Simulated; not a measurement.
The input:

```
crystal:
  lattice:
    - [-3.454577, 3.454577, 4.324398]
    - [3.454577, -3.454577, 4.324398]
    - [3.454577, 3.454577, -4.324398]
  atoms:
    - { symbol: Os, position: [0.0, 0.0, 0.0] }
    - { symbol: O, position: [0.212, 0.212, 0.0] }
    - { symbol: O, position: [0.788, 0.788, 0.0] }
    - { symbol: Pb, position: [0.75, 0.25, 0.5] }
    - { symbol: Pb, position: [0.25, 0.75, 0.5] }
    - { symbol: Cl, position: [0.23, 0.23, 0.46] }
    - { symbol: Cl, position: [0.23, 0.77, 0.0] }
    - { symbol: Cl, position: [0.77, 0.77, 0.54] }
    - { symbol: Cl, position: [0.77, 0.23, 0.0] }
  symmetry: { tolerance: 0.0003 }
kpoints:
  mp_grid: { grid: [7, 7, 7], shift: [0, 0, 0] }
  band_path:
    path:
      - [0.0, 0.0, 0.0]
      - [0.0, 0.0, 0.5]
      - [0.25, 0.25, 0.25]
      - [0.0, 0.5, 0.0]
      - [0.0, 0.0, 0.0]
      - [0.5, 0.5, -0.5]
      - [0.40954325, 0.59045675, -0.40954325]
      - [-0.40954325, 0.40954325, 0.40954325]
      - [0.0, 0.0, 0.0]
      - [0.0, 0.0, 0.5]
      - [-0.31908651, 0.31908651, 0.5]
    npoints: 6
magnetization:
  spin_polarized: false
scf:
  occupations: { method: fermi_dirac, width: 0.0699 }
  lower_state_search: "off"
  max_iter: 200
hamiltonian:
  pseudopotentials: { kind: paw }
  xc: pbe
basis:
  ecutwfc: 420
  fft_grid_basis: typed
output:
  forces: true
  stress: true
  eigenvalues: true
  bader: true
  populations: true
  elf: true
  write_potential: true
  volumetric_format: npy
  dos:
    e_range: [-12, 8]
    de: 0.05
    projected: { site_lists: { Cl: [Cl], O: [O], Os: [Os], Pb: [Pb] } }
checkpoint:
  read: saved_state
```

Predict the main features of the band structure. The path is Γ–X–P–N–Γ–M–S–S0–Γ–X–R.

A metal: bands cross the Fermi level along this path. The last band that the electron count would fill rises to 0.35 eV above the Fermi level at P, leaving holes there, and the next band dips to 0.23 eV below it at Γ, holding electrons: an overlap of 0.58 eV. At X the nearest levels lie 0.17 eV below and 0.24 eV above the Fermi level.

The structure was built from a prototype or by substitution, so it need not be a known phase. The atoms aren't at rest in this cell (largest force 2.2 eV/Å), so the relaxed material can differ. Spin-orbit coupling is left out, which matters for Pb and Os.

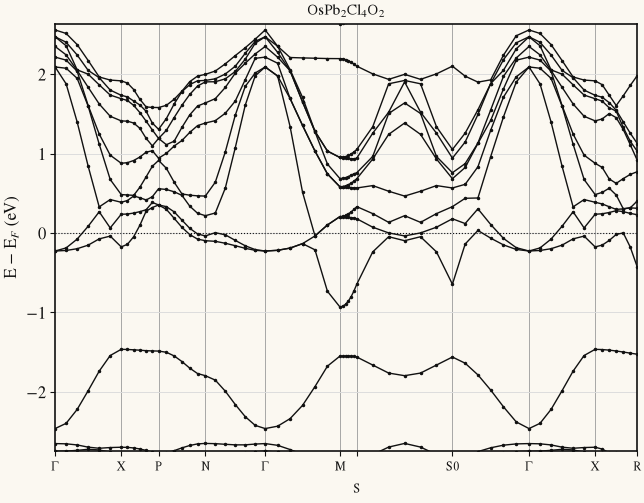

Band structure. Energies are counted from the Fermi level. The path runs straight from each named point to the next. The path has few k points, so lines between them are rough.

The run behind this (9 atoms in its input) needed 2 min of wall time on one thread (processor not recorded). The program was a development build.
